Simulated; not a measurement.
LaSb: single-point calculation

The run: single-point calculation of LaSb (Fm-3m, 2 atoms in the cell). Method and program: DFT, PBE, plane waves, PAW, spin-orbit coupling.

The structure was built on a prototype by a generator; it need not be a known phase. Figures and captions count atoms from 1; the log counts them from 0 in places.

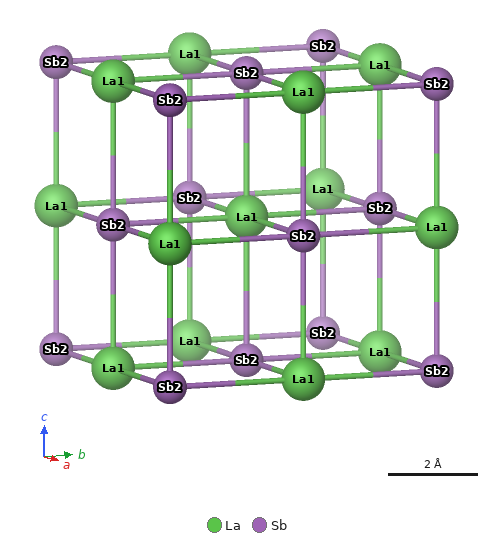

*The structure as given in the input (ball-and-stick view of the cell 4 times as large as that of the calculation, set on its symmetry axes, seen slightly off an axis; atoms are numbered from 1 in the order of the input). An atom can appear more than once, as a periodic image.*

Near neighbours in the periodic cell (some may lie outside the picture): La has 6 Sb at 3.27 Å; Sb has 6 La at 3.27 Å.

## The input
```yaml
crystal:
  lattice:
    - [0.0, 3.2717017885, 3.2717017885]
    - [3.2717017885, 0.0, 3.2717017885]
    - [3.2717017885, 3.2717017885, 0.0]
  atoms:
    - { symbol: La, position: [0.5, 0.5, 0.5] }
    - { symbol: Sb, position: [0.0, 0.0, 0.0] }
basis:
  ecutwfc: 420
  ecutrho_ratio: 4
kpoints:
  mp_grid: { grid: [8, 8, 8] }
hamiltonian:
  xc: pbe
scf:
  occupations: { method: methfessel_paxton, width: 0.001 }
  mixing: { preconditioner: ldos }
output:
  forces: true
  stress: true
  write_density: true
  write_potential: true
  elf: true
  volumetric_format: npy
magnetization:
  noncollinear: true
  spin_orbit: true
```

Run as:
```bash
dft run input.yaml --threads 4 --pin off --max-ram 7168MiB --backend cpu --events-out ev --progress --plain --runs-dir out
```

## The program's output
```
Engine: dft, aarch64-unknown-linux-gnu
Pseudopotentials: kind: paw_fr
Pseudopotential: La, paw_fr, valence charge 11, recommended cutoff 420 eV (normal), La.paw#standard-fr
Pseudopotential: Sb, paw_fr, valence charge 15, recommended cutoff 420 eV (normal), Sb.paw#standard-fr
Functional definition: PBE
  parameter kappa = 0.804
  parameter beta = 0.06672455060314922
  exchange = pbe_x(kappa = kappa, mu = beta*pi^2/3)
  correlation = pbe_c(beta = beta)
non-collinear run that drives no moment, with spin-orbit: no starting moment large enough to seed its density (crystal.atoms[].spin), no starting occupations that ask for one, no magnetisation constraint and no magnetic field, so the semilocal B_xc is pinned to zero
Crystal: 2 atoms, lattice volume = 70.041 Å³
Basis set: ecut = 420 eV, 1363 PW (Γ), exchange–correlation on 64×64×64 points (8 copies of the dense FFT grid, shifted against one another)
Bands: 34, of which v1, the nominal top of the filled ones, is band 26 counted from 1 (25 counted from 0)
Symmetry: 48 space group operations + 48 with time reversal
Magnetic group: BNS 225.117 (UNI 1619), of the structure as read, at distance tolerance 4.1e-5 Å
k-points: 29 of 512
Projection manifold: j_resolved (fully-relativistic pseudo-atomic orbitals)
Non-local potential: La, projectors of the file, l = 0: 3, l = 1: 4, l = 2: 4, l = 3: 6
Non-local potential: Sb, projectors of the file, l = 0: 2, l = 1: 4, l = 2: 4, l = 3: 4
PAW form: soft (Blöchl's): semilocal exchange-correlation on the pseudo side does not see the compensation charge
PAW one-centre angular grid: La, 590 points (default); XC on 64 Gauss nodes
PAW one-centre angular grid: Sb, 590 points (default); XC on 96 Gauss nodes
Initial density: superposition of atomic densities (chi_scale 0.1, normalization cell, long waves kept (reshape's long-wave potential 0.00 eV rms))
Initial wavefunctions: pseudopotential atomic-orbital guess
Functional: x = pbe(κ = 0.804, μ = 0.2195149727645171), c = pbe(β = 0.06672455060314922)
spin=Noncollinear: LDOS preconditioning applied to the charge; magnetization (m_x, m_y, m_z) channels mix plain (no charge-response kernel on spin).
SCF iter   1: F=—  HF=-12745.182492 eV  |F-HF|=—  |Δ(HF+E_count)|=         —  Δρ=2.93e-2  dr2=1.06e0  dr2_m=0.00e0 (ungated)  ethr=3.10e-3  |M|=0.00e0 ∫|m|=0.00e0 μB  |m|>n=0.0e0 m-floor=0.0e0 τ_xc=0.0e0  β_m=1.00  ⟨swp⟩=5.5  Hψ=2494  notcnv=0
SCF iter   2: F=—  HF=-12744.952314 eV  |F-HF|=—  |Δ(HF+E_count)|=   2.30e-1  S|Δr|=    0.00e0  Δρ=2.16e-2  dr2=2.56e-1  dr2_m=0.00e0 (ungated)  ethr=3.10e-3  |M|=0.00e0 ∫|m|=0.00e0 μB  |m|>n=0.0e0 m-floor=0.0e0 τ_xc=0.0e0  β_m=0.84  ⟨swp⟩=2.7  Hψ=1069  notcnv=0  defer=64
SCF iter   3: F=—  HF=-12744.865357 eV  |F-HF|=—  |Δ(HF+E_count)|=   8.70e-2  S|Δr|=    0.00e0  Δρ=7.93e-3  dr2=3.76e-2  dr2_m=0.00e0 (ungated)  ethr=9.84e-4  |M|=0.00e0 ∫|m|=0.00e0 μB  |m|>n=0.0e0 m-floor=0.0e0 τ_xc=0.0e0  β_m=0.73  ⟨swp⟩=5.7  Hψ=1359  notcnv=0  defer=68
SCF iter   4: F=—  HF=-12744.865949 eV  |F-HF|=—  |Δ(HF+E_count)|=   5.93e-4  S|Δr|=    0.00e0  Δρ=3.84e-3  dr2=1.49e-2  dr2_m=0.00e0 (ungated)  ethr=1.45e-4  |M|=0.00e0 ∫|m|=0.00e0 μB  |m|>n=0.0e0 m-floor=0.0e0 τ_xc=0.0e0  β_m=0.87  ⟨swp⟩=4.6  Hψ=1202  notcnv=0  defer=68
SCF iter   5: F=—  HF=-12744.871480 eV  |F-HF|=—  |Δ(HF+E_count)|=   5.53e-3  S|Δr|=    0.00e0  Δρ=2.49e-3  dr2=7.93e-3  dr2_m=0.00e0 (ungated)  ethr=5.74e-5  |M|=0.00e0 ∫|m|=0.00e0 μB  |m|>n=0.0e0 m-floor=0.0e0 τ_xc=0.0e0  β_m=0.93  ⟨swp⟩=2.5  Hψ=617  notcnv=0  defer=66
SCF iter   6: F=—  HF=-12744.874289 eV  |F-HF|=—  |Δ(HF+E_count)|=   2.81e-3  S|Δr|=    0.00e0  Δρ=1.58e-3  dr2=2.66e-3  dr2_m=0.00e0 (ungated)  ethr=3.05e-5  |M|=0.00e0 ∫|m|=0.00e0 μB  |m|>n=0.0e0 m-floor=0.0e0 τ_xc=0.0e0  β_m=0.97  ⟨swp⟩=3.3  Hψ=713  notcnv=0  defer=66
SCF iter   7: F=—  HF=-12744.875436 eV  |F-HF|=—  |Δ(HF+E_count)|=   1.15e-3  S|Δr|=    0.00e0  Δρ=6.64e-4  dr2=3.81e-4  dr2_m=0.00e0 (ungated)  ethr=1.02e-5  |M|=0.00e0 ∫|m|=0.00e0 μB  |m|>n=0.0e0 m-floor=0.0e0 τ_xc=0.0e0  β_m=0.98  ⟨swp⟩=4.1  Hψ=834  notcnv=0  defer=66
SCF iter   8: F=—  HF=-12744.875734 eV  |F-HF|=—  |Δ(HF+E_count)|=   2.98e-4  S|Δr|=    0.00e0  Δρ=3.45e-4  dr2=1.03e-4  dr2_m=0.00e0 (ungated)  ethr=1.47e-6  |M|=0.00e0 ∫|m|=0.00e0 μB  |m|>n=0.0e0 m-floor=0.0e0 τ_xc=0.0e0  β_m=0.99  ⟨swp⟩=2.8  Hψ=715  notcnv=0  defer=66
SCF iter   9: F=—  HF=-12744.875829 eV  |F-HF|=—  |Δ(HF+E_count)|=   9.44e-5  S|Δr|=    0.00e0  Δρ=1.38e-4  dr2=1.24e-5  dr2_m=0.00e0 (ungated)  ethr=3.98e-7  |M|=0.00e0 ∫|m|=0.00e0 μB  |m|>n=0.0e0 m-floor=0.0e0 τ_xc=0.0e0  β_m=1.00  ⟨swp⟩=4.3  Hψ=936  notcnv=0  defer=66
SCF iter  10: F=—  HF=-12744.875853 eV  |F-HF|=—  |Δ(HF+E_count)|=   2.47e-5  S|Δr|=    0.00e0  Δρ=6.72e-5  dr2=2.33e-6  dr2_m=0.00e0 (ungated)  ethr=4.76e-8  |M|=0.00e0 ∫|m|=0.00e0 μB  |m|>n=0.0e0 m-floor=0.0e0 τ_xc=0.0e0  β_m=1.00  ⟨swp⟩=2.0  Hψ=840  notcnv=0  defer=66
SCF iter  11: F=—  HF=-12744.875860 eV  |F-HF|=—  |Δ(HF+E_count)|=   7.08e-6  S|Δr|=    0.00e0  Δρ=3.71e-5  dr2=6.66e-7  dr2_m=0.00e0 (ungated)  ethr=8.96e-9  |M|=0.00e0 ∫|m|=0.00e0 μB  |m|>n=0.0e0 m-floor=0.0e0 τ_xc=0.0e0  β_m=1.00  ⟨swp⟩=2.0  Hψ=776  notcnv=0  defer=66
SCF iter  12: F=—  HF=-12744.875863 eV  |F-HF|=—  |Δ(HF+E_count)|=   2.44e-6  S|Δr|=    0.00e0  Δρ=1.65e-5  dr2=1.50e-7  dr2_m=0.00e0 (ungated)  ethr=2.56e-9  |M|=0.00e0 ∫|m|=0.00e0 μB  |m|>n=0.0e0 m-floor=0.0e0 τ_xc=0.0e0  β_m=0.93  ⟨swp⟩=2.9  Hψ=953  notcnv=0  defer=66
SCF iter  13: F=-12744.875863 eV  HF=-12744.875863 eV  |F-HF|=5.47e-8  |Δ(HF+E_count)|=   3.52e-7  S|Δr|=    0.00e0  Δρ=6.35e-6  dr2=2.29e-8  dr2_m=0.00e0 (ungated)  ethr=3.85e-10  |M|=0.00e0 ∫|m|=0.00e0 μB  |m|>n=0.0e0 m-floor=0.0e0 τ_xc=0.0e0  ⟨swp⟩=19.7  Hψ=3982  notcnv=0
SCF 1 converged in 13 iterations: F = -12744.875863 eV  dr2 = 2.29e-8
  greatest PAW one-centre occupation: 0.995 electrons in one spin orbital (limit 2), on the Sb atom at site 1 (counted from 0), in its partial waves of l = 2
```

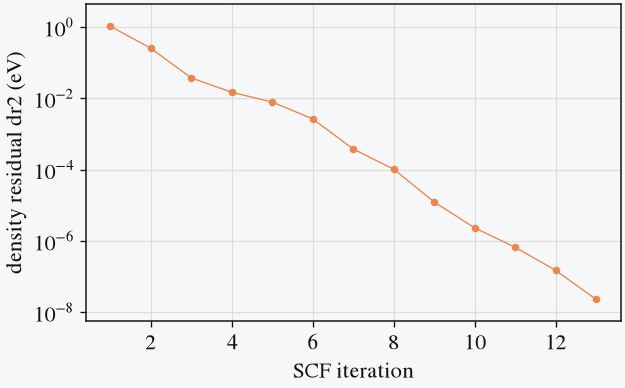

*Convergence of the self-consistent field: density residual dr2 against the SCF iteration.*

The residual falls at every step.

```
SCF converged after 13 iterations
Stability not checked: this state was not tested for a lower state beside it, because cold or Methfessel-Paxton smearing, or corrected tetrahedra, fill the levels in a way that the test cannot read (fill_not_monotonic; see scf.lower_state_search)
Magnetization: |M| = 0.0000 μB,  M = (+0.0000, +0.0000, +0.0000) μB
Absolute magnetization: 0.0000 μB (∫|m|)
  site 0: m = (+0.0000, +0.0000, +0.0000) μB, |m| = 0.0000 μB  (R = 1.35 Å)
  site 1: m = (+0.0000, +0.0000, +0.0000) μB, |m| = 0.0000 μB  (R = 1.35 Å)
Free energy (F): -12744.875863 eV
Harris-Foulkes:  -12744.875863 eV  (|F-HF|=5.47e-8)
Internal energy: -12744.875861 eV  (E = F + TS)
E sigma→0 (E₀):  -12744.875863 eV
Entropy (-TS):   -0.000002 eV (-0.001 meV/atom)
Fermi energy:    9.298475 eV
--- Per-component energies (eV) ---
  E_band       = -221.384362
  E_kinetic    = 398.697717
  E_local      = -2091.324814  (includes V_loc(G=0)·N_el)
  E_nonlocal   = 459.242533
  E_hartree    = 908.692662
  E_xc         = -277.682475
  E_vxc        = -243.616060  (∫ρ·V_xc dr)
  E_paw        = -10001.311715  (= ΣΔE_a)
  E_vpaw       = -561.771671  (= ΣTr[D̂ρ^β])
  E_aug_tail   = -0.000002  (compensation charges beyond the density's cutoff)
  E_ewald      = -2141.189768
  E_smearing   = -0.000002  (= −TS)
  E_closure    = 0.000000  (closes the sum)
  Σ components = -12744.875863   (vs F -12744.875863, Δ=0.00e0)
--- Forces (eV/Å), atoms counted from 1 ---
  atom   1  La     0.00000000     0.00000000     0.00000000
  atom   2  Sb     0.00000000    -0.00000000     0.00000000
  max |Σ_I F_I| component: 2.73e-29 eV/Å
--- Stress (GPa, compression-positive) ---
        0.056549       0.000000      -0.000000
        0.000000       0.056549       0.000000
       -0.000000       0.000000       0.056549
  P = ⅓ Tr σ = 0.0565 GPa (0.565 kbar)
--- Band table (eV; the first three rows and the last of 29) ---
  k-point 0: bands = ["-23.2246", "-23.2246", "-18.9889", "-18.9889", "-18.9889", "-18.9889", "-17.7556", "-17.7556", "-17.7556", "-17.7556", "-17.7395", "-17.7395", "-8.5803", "-8.5803", "-6.1202", "-6.1202", "-6.1202", "-6.1202", "0.4782", "0.4782", "9.1357", "9.1357", "9.7007", "9.7007", "9.7007", "9.7007", "10.6016", "10.6016", "10.6016", "10.6016", "10.7007", "10.7007", "11.1878", "11.1878"]
  k-point 1: bands = ["-23.2223", "-23.2223", "-18.9889", "-18.9889", "-18.9888", "-18.9888", "-17.7559", "-17.7559", "-17.7555", "-17.7555", "-17.7393", "-17.7393", "-8.5911", "-8.5911", "-6.1588", "-6.1588", "-6.1213", "-6.1213", "0.6357", "0.6357", "8.5918", "8.5918", "9.0592", "9.0592", "9.2136", "9.2136", "10.6621", "10.6621", "10.7760", "10.7760", "10.8263", "10.8263", "11.2980", "11.2980"]
  k-point 2: bands = ["-23.2166", "-23.2166", "-18.9891", "-18.9891", "-18.9886", "-18.9886", "-17.7566", "-17.7566", "-17.7554", "-17.7554", "-17.7389", "-17.7389", "-8.6177", "-8.6177", "-6.2467", "-6.2467", "-6.1239", "-6.1239", "1.0410", "1.0410", "7.4919", "7.4919", "8.2814", "8.2814", "8.5113", "8.5113", "10.7503", "10.7503", "11.0676", "11.0676", "11.1031", "11.1031", "11.4122", "11.4122"]
  k-point 28: bands = ["-23.2060", "-23.2060", "-18.9885", "-18.9885", "-18.9855", "-18.9855", "-17.7556", "-17.7556", "-17.7515", "-17.7515", "-17.7378", "-17.7378", "-8.6752", "-8.6752", "-6.3016", "-6.3016", "-6.2592", "-6.2592", "1.3083", "1.3083", "7.5374", "7.5374", "7.9853", "7.9853", "8.0037", "8.0037", "10.9981", "10.9981", "10.9998", "10.9998", "11.2923", "11.2923", "11.4968", "11.4968"]
```

## File rho_z.tsv
```
# z_ang	rho[e/angstrom^3]	m_x[e/angstrom^3]	m_y[e/angstrom^3]	m_z[e/angstrom^3]	m_norm[e/angstrom^3]
# format = dft-planar-average/11
# lattice	0.000000000	3.271701789	3.271701789
# lattice	3.271701789	0.000000000	3.271701789
# lattice	3.271701789	3.271701789	0.000000000
# sites	2
# site	57	3.271701789	3.271701789	3.271701789
# site	51	0.000000000	0.000000000	0.000000000
0.000000	8.430715e-1	0.000000e0	0.000000e0	0.000000e0	0.000000e0
0.144590	7.912597e-1	0.000000e0	0.000000e0	0.000000e0	0.000000e0
0.289180	6.597615e-1	0.000000e0	0.000000e0	0.000000e0	0.000000e0
0.433770	5.026861e-1	0.000000e0	0.000000e0	0.000000e0	0.000000e0
0.578361	3.686739e-1	0.000000e0	0.000000e0	0.000000e0	0.000000e0
0.722951	2.788960e-1	0.000000e0	0.000000e0	0.000000e0	0.000000e0
0.867541	2.304656e-1	0.000000e0	0.000000e0	0.000000e0	0.000000e0
1.012131	2.120226e-1	0.000000e0	0.000000e0	0.000000e0	0.000000e0
1.156721	2.143992e-1	0.000000e0	0.000000e0	0.000000e0	0.000000e0
1.301311	2.316159e-1	0.000000e0	0.000000e0	0.000000e0	0.000000e0
1.445902	2.576807e-1	0.000000e0	0.000000e0	0.000000e0	0.000000e0
1.590492	2.854531e-1	0.000000e0	0.000000e0	0.000000e0	0.000000e0
1.735082	3.089132e-1	0.000000e0	0.000000e0	0.000000e0	0.000000e0
1.879672	3.256009e-1	0.000000e0	0.000000e0	0.000000e0	0.000000e0
2.024262	3.362049e-1	0.000000e0	0.000000e0	0.000000e0	0.000000e0
2.168852	3.421631e-1	0.000000e0	0.000000e0	0.000000e0	0.000000e0
2.313443	3.441253e-1	0.000000e0	0.000000e0	0.000000e0	0.000000e0
2.458033	3.421631e-1	0.000000e0	0.000000e0	0.000000e0	0.000000e0
2.602623	3.362049e-1	0.000000e0	0.000000e0	0.000000e0	0.000000e0
2.747213	3.256009e-1	0.000000e0	0.000000e0	0.000000e0	0.000000e0
2.891803	3.089132e-1	0.000000e0	0.000000e0	0.000000e0	0.000000e0
3.036393	2.854531e-1	0.000000e0	0.000000e0	0.000000e0	0.000000e0
3.180983	2.576807e-1	0.000000e0	0.000000e0	0.000000e0	0.000000e0
3.325574	2.316159e-1	0.000000e0	0.000000e0	0.000000e0	0.000000e0
3.470164	2.143992e-1	0.000000e0	0.000000e0	0.000000e0	0.000000e0
3.614754	2.120226e-1	0.000000e0	0.000000e0	0.000000e0	0.000000e0
3.759344	2.304656e-1	0.000000e0	0.000000e0	0.000000e0	0.000000e0
3.903934	2.788960e-1	0.000000e0	0.000000e0	0.000000e0	0.000000e0
4.048524	3.686739e-1	0.000000e0	0.000000e0	0.000000e0	0.000000e0
4.193115	5.026861e-1	0.000000e0	0.000000e0	0.000000e0	0.000000e0
4.337705	6.597615e-1	0.000000e0	0.000000e0	0.000000e0	0.000000e0
4.482295	7.912597e-1	0.000000e0	0.000000e0	0.000000e0	0.000000e0
```

## File v_z.tsv
```
# z_ang	v_es[eV]	v_tot[eV]	b_x[eV]	b_y[eV]	b_z[eV]
# format = dft-planar-average/11
# xc	pbe
# density_cutoff_ev	1680
# datasets	La=:simpson_from_first_knot:soft	Sb=:simpson_from_first_knot:soft
# lattice	0.000000000	3.271701789	3.271701789
# lattice	3.271701789	0.000000000	3.271701789
# lattice	3.271701789	3.271701789	0.000000000
# sites	2
# site	57	3.271701789	3.271701789	3.271701789
# site	51	0.000000000	0.000000000	0.000000000
0.000000	6.236508e0	-3.700191e0	0.000000e0	0.000000e0	0.000000e0
0.144590	6.258150e0	-3.629688e0	0.000000e0	0.000000e0	0.000000e0
0.289180	6.324880e0	-3.428635e0	0.000000e0	0.000000e0	0.000000e0
0.433770	6.441086e0	-3.120706e0	0.000000e0	0.000000e0	0.000000e0
0.578361	6.607183e0	-2.738348e0	0.000000e0	0.000000e0	0.000000e0
0.722951	6.811904e0	-2.331571e0	0.000000e0	0.000000e0	0.000000e0
0.867541	7.014330e0	-1.991291e0	0.000000e0	0.000000e0	0.000000e0
1.012131	7.123496e0	-1.841490e0	0.000000e0	0.000000e0	0.000000e0
1.156721	6.979950e0	-2.024875e0	0.000000e0	0.000000e0	0.000000e0
1.301311	6.433453e0	-2.665230e0	0.000000e0	0.000000e0	0.000000e0
1.445902	5.534992e0	-3.696437e0	0.000000e0	0.000000e0	0.000000e0
1.590492	4.510026e0	-4.854328e0	0.000000e0	0.000000e0	0.000000e0
1.735082	3.615616e0	-5.845762e0	0.000000e0	0.000000e0	0.000000e0
1.879672	2.999296e0	-6.517908e0	0.000000e0	0.000000e0	0.000000e0
2.024262	2.680979e0	-6.859565e0	0.000000e0	0.000000e0	0.000000e0
2.168852	2.581228e0	-6.969537e0	0.000000e0	0.000000e0	0.000000e0
2.313443	2.569882e0	-6.985929e0	0.000000e0	0.000000e0	0.000000e0
2.458033	2.581228e0	-6.969537e0	0.000000e0	0.000000e0	0.000000e0
2.602623	2.680979e0	-6.859565e0	0.000000e0	0.000000e0	0.000000e0
2.747213	2.999296e0	-6.517908e0	0.000000e0	0.000000e0	0.000000e0
2.891803	3.615616e0	-5.845762e0	0.000000e0	0.000000e0	0.000000e0
3.036393	4.510026e0	-4.854328e0	0.000000e0	0.000000e0	0.000000e0
3.180983	5.534992e0	-3.696437e0	0.000000e0	0.000000e0	0.000000e0
3.325574	6.433453e0	-2.665230e0	0.000000e0	0.000000e0	0.000000e0
3.470164	6.979950e0	-2.024875e0	0.000000e0	0.000000e0	0.000000e0
3.614754	7.123496e0	-1.841490e0	0.000000e0	0.000000e0	0.000000e0
3.759344	7.014330e0	-1.991291e0	0.000000e0	0.000000e0	0.000000e0
3.903934	6.811904e0	-2.331571e0	0.000000e0	0.000000e0	0.000000e0
4.048524	6.607183e0	-2.738348e0	0.000000e0	0.000000e0	0.000000e0
4.193115	6.441086e0	-3.120706e0	0.000000e0	0.000000e0	0.000000e0
4.337705	6.324880e0	-3.428635e0	0.000000e0	0.000000e0	0.000000e0
4.482295	6.258150e0	-3.629688e0	0.000000e0	0.000000e0	0.000000e0
```

## Summary

```csv
quantity,value
outcome,converged
space group (tolerance 0.01 Å),Fm-3m (225)
electrons treated,26
free energy,−12744.8759 eV
Fermi energy,9.298 eV
net moment of the cell,0.00 μB
integrated absolute moment,0.00 μB
pressure,0.06 GPa
largest force (length of the vector),under 0.001 eV/Å
hardware,"4 threads of Arm Neoverse V2, 24 GiB of memory available, shared host"
wall time,7.2 s (CPU time 27 s)
peak memory,0.67 GiB
```

Settings chosen away from the usual ones: kpoints.mp_grid.grid = [8, 8, 8], scf.occupations.method = "methfessel_paxton", scf.occupations.width = 0.001, scf.mixing.preconditioner = "ldos". These settings are looser than, or depart from, a standard set-up, so the numbers are not reference values for this system.
